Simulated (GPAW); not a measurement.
**Energy mapping worked by hand: 1 ML Fe on Ir(001), 3 substrate layers**

Can a spin model with one coupling foretell the energy of a further order of 1 ML Fe on Ir(001), 3 substrate layers?

Method: PBE; plane waves with GPAW's PAW setups, scalar-relativistic, in GPAW 26.7.0.

### 1. Set-up

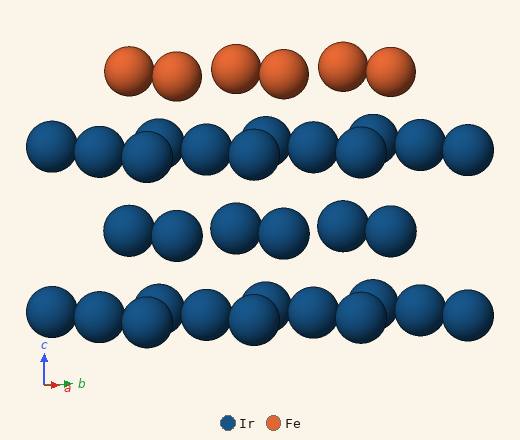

The starting structure, seen from the side, with the c axis up (iridium blue, iron orange). 2×3×1 cells are drawn. Some periodic images of atoms are drawn too.

The cell holds 4 atoms: 3 Ir and 1 Fe. Cell: a = 2.709 Å, b = 2.709 Å, c = 19.611 Å, α = 90.0°, β = 90.0°, γ = 90.0°. pseudomorphic film on the substrate's lattice, hard-sphere layer spacings, unrelaxed, 14 A of vacuum. Vacuum lies along c.

### 2. The parallel order

All energies count from this run.

The input, order1.py:

```python
import json
import numpy as np
from ase import Atoms
from ase.parallel import paropen, parprint
from gpaw import GPAW

atoms = Atoms(['Ir', 'Ir', 'Ir', 'Fe'],
    cell=[[2.709068, 0.0, 0.0],
         [0.0, 2.709068, 0.0],
         [0.0, 0.0, 19.6106]],
    scaled_positions=[[0.0, 0.0, 0.35695],
         [0.5, 0.5, 0.454632],
         [0.0, 0.0, 0.552314],
         [0.5, 0.5, 0.64305]],
    pbc=True,
    magmoms=[0.0, 0.0, 0.0, 2.8])
atoms.calc = GPAW(mode={'name': 'pw', 'ecut': 500},
    xc='PBE',
    kpts={'size': (12, 12, 1), 'gamma': True},
    occupations={'name': 'fermi-dirac', 'width': 0.05},
    convergence={'density': 1e-05, 'energy': 1e-05},
    maxiter=250,
    symmetry={'tolerance': 1e-4},
    txt='order1.txt')
e = atoms.get_potential_energy(force_consistent=True)
res = {'free_energy': e, 'energy_sigma0': atoms.get_potential_energy(), 'fermi_energy': atoms.calc.get_fermi_level()}
res['moments'] = atoms.get_magnetic_moments().tolist()
res['total'] = atoms.get_magnetic_moment()
parprint('site moments (muB):', np.round(res['moments'], 3))
parprint(f"total moment: {res['total']:.3f} muB")
parprint(f'free energy: {e:.6f} eV')
atoms.calc.write('order1.gpw')
with paropen('results.json', 'w') as f:
    json.dump(res, f)
```

Launch:

```sh
$ OMP_NUM_THREADS=1 mpirun -n 4 gpaw python order1.py > order1.log
```

Numbers of over 12 decimals in the logs are rounded to 6 here.

The program printed:

```text
site moments (muB): [ 0.101 -0.09   0.083  2.831]
total moment: 3.047 muB
free energy: -34.706930 eV

--- order1.txt ---
Input parameters:
  mode=PW(ecut=500),
  convergence={'density': 1e-05, 'energy': 1e-05},
  kpts=MonkhorstPack(size=(12, 12, 1), gamma=True),
  maxiter=250,
  occupations=Occupations(name='fermi-dirac', width=0.05),
  symmetry=Symmetry(tolerance=0.0001),
  xc=XC(name='PBE')

[...]
|         21 |        -0.046 |     1.000 |         0.876 |     1.000 |
[...]
|         31 |         3.153 |     0.000 |         3.691 |     0.000 |
|         32 |         3.189 |     0.000 |         3.964 |     0.000 |
|         33 |         3.754 |     0.000 |         3.981 |     0.000 |
|        ... |               |           |               |           |
|         37 |        10.174 |     0.000 |        10.268 |     0.000 |

No gap
No difference between direct/indirect transitions

[key lines of the parts left out:]
Free energy:     -34.706930
Converged in 25 steps
dipole moment: (-19.628988, -19.628988, 0.087058)  # |e|*Ang
Fermi level: 2.169
```

It took 77 s on 4 MPI ranks of Arm Neoverse V1, shared host; peak memory 0.96 GiB.

Spin moment in the augmentation sphere by atom:

```csv
atom,spin moment in the augmentation sphere (μB)
Ir1,0.10
Ir2,-0.09
Ir3,0.08
Fe4,2.83
```

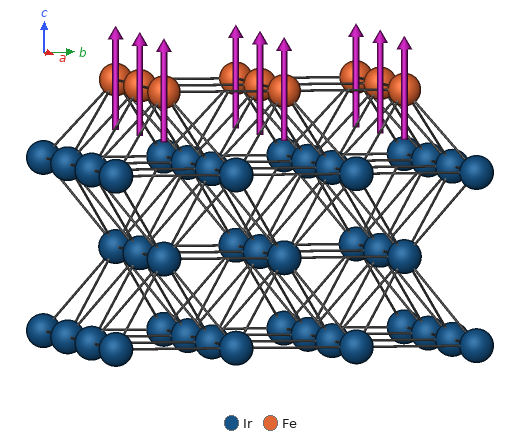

Spin moment in the augmentation sphere as arrows, the longest 2.83 μB. Up and down stand for the sign. Arrows give size and sign along the axis of quantisation, drawn up and down the page. 3×3×1 cells are drawn. Some periodic images of atoms are drawn too.

Read from the output:

* magnetization: 3.047 μB
* final state: ferromagnetic

After 25 cycles the largest moment stands at 2.83 μB.

### 3. The orders used for the fit

The other orders were run with the same settings, on meshes that hold the same points. Free energies (smearing 0.05 eV, its entropy term included) are divided by the number of Fe atoms; q is in fractions of the reciprocal vectors of the first run's cell.

```csv
order,atoms,mesh,free energy (eV),eV per Fe,largest moment (μB)
F +,4,12×12×1,-34.7069,-34.7069,2.83
"AF q=(0,1/2,0) +-",8,12×6×1,-69.4543,-34.7272,2.77
```

### 4. Counting neighbours

With E = −Σ J e_i·e_j over ordered pairs of unit vectors, turning a neighbour from parallel to opposed costs 2J a Fe atom. So an order lies 2 Σ n J over the parallel one, n being the opposed neighbours in each shell.

```csv
shell,distance (Å),neighbours,"opposed in AF q=(0,1/2,0) +-","opposed in AF q=(1/2,1/2,0) +-"
J1,2.71,4,2,4
J2,3.83,4,4,0
```

Only J1 is kept.

### 5. Solving

```
2 × 2 × J1 = -20.23 meV    (AF q=(0,1/2,0) +-)
J1 = -5.06 meV
```

### 6. The test

The couplings now give the orders that were left out:

```
2 × 4 × (-5.06) = -40.48 meV    (AF q=(1/2,1/2,0) +-)
```

The runs themselves:

```csv
order,atoms,mesh,free energy (eV),eV per Fe,largest moment (μB),over the parallel order (meV),foretold (meV)
"AF q=(1/2,1/2,0) +-",8,6×12×1,-69.4412,-34.7206,2.83,-13.67,-40.48
```

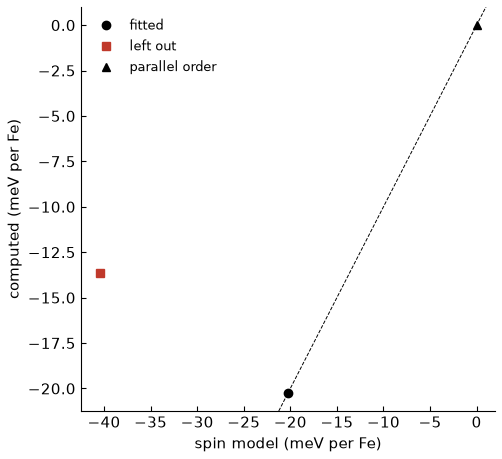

Computed energies of the orders against the model; the dashed line marks agreement.

### 7. One more shell

The miss asks for the next shell, which takes one more order into the fit and leaves none for a test.

```
2 × 2 × J1 + 2 × 4 × J2 = -20.23 meV    (AF q=(0,1/2,0) +-)
2 × 4 × J1 = -13.67 meV    (AF q=(1/2,1/2,0) +-)
J1 = -1.71 meV
J2 = -1.67 meV
```

### 8. Summary of results

```
J1 (Fe–Fe at 2.71 Å)                : -5.06 meV
largest miss on the orders left out : 27 meV
J1 with 2 shells                    : -1.71 meV
J2 with 2 shells                    : -1.67 meV
```

What this shows: The model misses the order left out by 27 meV, 133 % of the span of the orders, so it fails: these couplings alone don't describe the crystal. With the next shell added the couplings are J1 = -1.71 and J2 = -1.67 meV, untested. The first dropped shell that the test feels is J2 at 3.83 Å. The site moments spread by 2.4 % over the orders. In a metal couplings reach far, and the mesh was not tested. The couplings are effective ones: further shells with opposed neighbours are folded into them or show in the miss. No mean-field temperature is given: it needs a model that holds, an unfrustrated order and couplings in all three dimensions.

[Logs and program files are shortened in this print: banners, set-up blocks, solver, clock and traceback lines can be left out without a mark of their own.]

[Logs are printed without paths, hosts, clocks, repeated set-up lines and the standing remarks that a program may print on its own settings, such as how far it seeks lower states.]

[Hosts, paths, dates, database ids (printed as entryN), source tags and the programs' standing remarks are cut or masked in the printed files.]

[Where a cell is said to come from a database of computed structures, the database is the Materials Project.]
